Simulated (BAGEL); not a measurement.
# RI-MP2/6-31G(d) (density fitting with svp-jkfit, cc-pvdz-ri for correlation, spherical functions) run of BH3S (SMILES BS)

What is the energy difference between two shapes of BH3S at RI-MP2/6-31G* (density fitting with svp-jkfit, cc-pvdz-ri for correlation, spherical functions)? 

The results are computed with BAGEL 1.2.2.

7 further runs of the same task are left out: 1 that didn't finish, 6 set aside as unsound or not needed.

**1. The structure to begin with**

BH3S: 5 atoms, total charge 0, spin state singlet. As SMILES, `BS`. The coordinates come from a PBE0-D4/def2-TZVP relaxation.

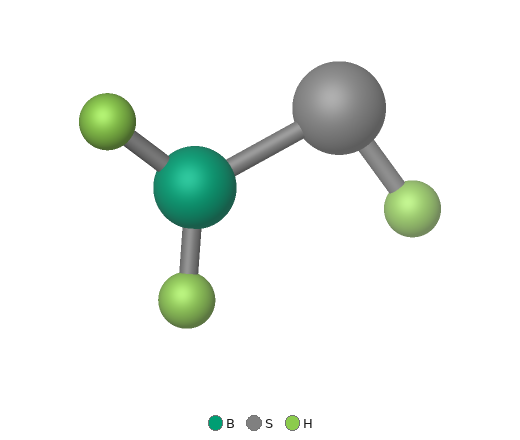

The structure, seen from a chosen angle (boron teal, sulfur grey, hydrogen green).

**2. The energy at RI-MP2/6-31G(d) (density fitting with svp-jkfit, cc-pvdz-ri for correlation, spherical functions)**

input.json

```json
{ "bagel": [

{
  "title": "molecule",
  "basis": "6-31gs.json",
  "df_basis": "svp-jkfit",
  "angstrom": false,
  "geometry": [
    { "atom": "B", "xyz": [    -0.74096161,    -0.79557470,     0.16648487 ] },
    { "atom": "S", "xyz": [     0.30556871,     2.33740224,    -0.29158474 ] },
    { "atom": "H", "xyz": [    -2.95345296,    -1.05144362,     0.49926564 ] },
    { "atom": "H", "xyz": [     0.69371846,    -2.52769766,     0.14021768 ] },
    { "atom": "H", "xyz": [     2.78942473,     1.89804092,    -0.59261811 ] }
  ]
},

{ "title": "hf" },

{ "title": "mp2", "ncore": 6, "aux_basis": "cc-pvdz-ri" }

]}
```

The basis set 6-31G* is read from a file made from the Basis Set Exchange's data (not shown).

On the command line:

```console
$ BAGEL_NUM_THREADS=1 BAGEL input.json > input.out
```

What it wrote:

```text
* using 1 threads per process

  ===============================================================
  ===============================================================

  *** Geometry ***

  { "atom" : "B", "xyz" : [     -0.740962,     -0.795575,      0.166485 ] },
  { "atom" : "S", "xyz" : [      0.305569,      2.337402,     -0.291585 ] },
  { "atom" : "H", "xyz" : [     -2.953453,     -1.051444,      0.499266 ] },
  { "atom" : "H", "xyz" : [      0.693718,     -2.527698,      0.140218 ] },
  { "atom" : "H", "xyz" : [      2.789425,      1.898041,     -0.592618 ] },

  Number of auxiliary basis functions:      257

  Since a DF basis is specified, we compute 2- and 3-index integrals:
    o Being stored without compression. Storage requirement is 0.003 GB

  Number of basis functions:       38
  Number of electrons      :       24

    * METHOD: MOLECULE                             0.05

  *** RHF ***

  === Nuclear Repulsion ===
    43.0705490270

      * DIIS with orbital gradients will be used.

  === RHF iteration (6-31gs.json) ===
      0       -423.91566028          0.01391181           0.01
      1       -423.94666003          0.00386693           0.01
      2       -423.94942225          0.00117672           0.01
      3       -423.94968213          0.00024014           0.01
      4       -423.94970246          0.00008618           0.01
      5       -423.94970538          0.00002753           0.01
      6       -423.94970573          0.00000767           0.01
      7       -423.94970575          0.00000175           0.01
      8       -423.94970575          0.00000042           0.01
      9       -423.94970575          0.00000012           0.01
     10       -423.94970575          0.00000004           0.01
     11       -423.94970575          0.00000001           0.01
     12       -423.94970575          0.00000000           0.01
    * SCF iteration converged.

    * Permanent dipole moment:
           (   -0.334435,     0.240681,     0.022418) a.u.

    * METHOD: HF                                   0.14

  *** RHF ***

  === Nuclear Repulsion ===
    43.0705490270

      * DIIS with orbital gradients will be used.

  === RHF iteration (6-31gs.json) ===
      0       -423.94970575          0.00000000           0.01
    * SCF iteration converged.

    * Permanent dipole moment:
           (   -0.334435,     0.240681,     0.022418) a.u.

  === DF-MP2 calculation ===

    * freezing 6 orbitals
  Number of auxiliary basis functions:      174

  Since a DF basis is specified, we compute 2- and 3-index integrals:
    o Being stored without compression. Storage requirement is 0.002 GB

  Number of basis functions:       38
  Number of electrons      :       24

    * 3-index integral transformation done
    * assembly done

      MP2 correlation energy:   -0.1962695617      0.02

      MP2 total energy:       -424.1459753154

    * METHOD: MP2                                  0.04

  ===============================================================
```

Wall time 0.36 s (1 thread of Arm Neoverse V1, shared host); peak memory 0.082 GiB.

**3. The distorted shape, same level**

job.json

```json
{ "bagel" : [

{
  "title" : "molecule",
  "basis" : "6-31gs.json",
  "df_basis" : "svp-jkfit",
  "geometry" : [
    { "atom" : "B", "xyz" : [    -0.66714891,    -0.92556518,    -0.00523832 ] },
    { "atom" : "S", "xyz" : [     0.38123524,     2.46834893,    -0.44749471 ] },
    { "atom" : "H", "xyz" : [    -3.15134130,    -1.24744223,     0.41395207 ] },
    { "atom" : "H", "xyz" : [     0.94875779,    -2.48865592,     0.26609612 ] },
    { "atom" : "H", "xyz" : [     2.81254931,     1.99705501,    -0.38634884 ] }
  ]
},

{
  "title" : "hf"
},

{
  "title" : "mp2",
  "ncore" : 6,
  "aux_basis" : "cc-pvdz-ri"
}

]}
```

The basis set 6-31G* is read from a file made from the Basis Set Exchange's data (not shown).

On the command line:

```console
$ BAGEL_NUM_THREADS=1 BAGEL job.json > job.out
```

What it wrote:

```text
* using 1 threads per process

  ===============================================================
  ===============================================================

  *** Geometry ***

  { "atom" : "B", "xyz" : [     -0.667149,     -0.925565,     -0.005238 ] },
  { "atom" : "S", "xyz" : [      0.381235,      2.468349,     -0.447495 ] },
  { "atom" : "H", "xyz" : [     -3.151341,     -1.247442,      0.413952 ] },
  { "atom" : "H", "xyz" : [      0.948758,     -2.488656,      0.266096 ] },
  { "atom" : "H", "xyz" : [      2.812549,      1.997055,     -0.386349 ] },

  Number of auxiliary basis functions:      257

  Since a DF basis is specified, we compute 2- and 3-index integrals:
    o Being stored without compression. Storage requirement is 0.003 GB

  Number of basis functions:       38
  Number of electrons      :       24

    * METHOD: MOLECULE                             0.05

  *** RHF ***

  === Nuclear Repulsion ===
    40.9163948611

      * DIIS with orbital gradients will be used.

  === RHF iteration (6-31gs.json) ===
      0       -423.90022886          0.01325532           0.01
      1       -423.93076638          0.00372297           0.01
      2       -423.93372856          0.00098543           0.01
      3       -423.93397365          0.00024569           0.01
      4       -423.93399585          0.00009561           0.01
      5       -423.93399949          0.00003272           0.01
      6       -423.93400005          0.00000911           0.01
      7       -423.93400010          0.00000199           0.01
      8       -423.93400010          0.00000052           0.01
      9       -423.93400010          0.00000016           0.01
     10       -423.93400010          0.00000006           0.01
     11       -423.93400010          0.00000002           0.01
     12       -423.93400010          0.00000001           0.01
    * SCF iteration converged.

    * Permanent dipole moment:
           (   -0.340126,     0.402872,     0.007324) a.u.

    * METHOD: HF                                   0.14

  *** RHF ***

  === Nuclear Repulsion ===
    40.9163948611

      * DIIS with orbital gradients will be used.

  === RHF iteration (6-31gs.json) ===
      0       -423.93400010          0.00000000           0.01
    * SCF iteration converged.

    * Permanent dipole moment:
           (   -0.340126,     0.402872,     0.007324) a.u.

  === DF-MP2 calculation ===

    * freezing 6 orbitals
  Number of auxiliary basis functions:      174

  Since a DF basis is specified, we compute 2- and 3-index integrals:
    o Being stored without compression. Storage requirement is 0.002 GB

  Number of basis functions:       38
  Number of electrons      :       24

    * 3-index integral transformation done
    * assembly done

      MP2 correlation energy:   -0.1950549560      0.03

      MP2 total energy:       -424.1290550539

    * METHOD: MP2                                  0.04

  ===============================================================
```

Run time: 0.36 s. Hardware: 1 thread of Arm Neoverse V1, shared host; peak memory 0.082 GiB.

**4. What came out**

At RI-MP2/6-31G* (density fitting with svp-jkfit, cc-pvdz-ri for correlation, spherical functions), 6 core orbitals frozen:

| quantity | value |
| --- | --- |
| first shape: total energy | -424.14598 Eh |
| first shape: correlation energy (6 core orbitals frozen) | -196.3 mEh |
| distorted shape: total energy | -424.12906 Eh |
| distorted shape: correlation energy (6 core orbitals frozen) | -195.1 mEh |
| energy change with the atoms displaced | 0.460 eV |

**Reading.** With the atoms displaced the energy rises by 0.46 eV (44.4 kJ/mol). The first shape isn't relaxed at this level, so the change isn't measured from a minimum.
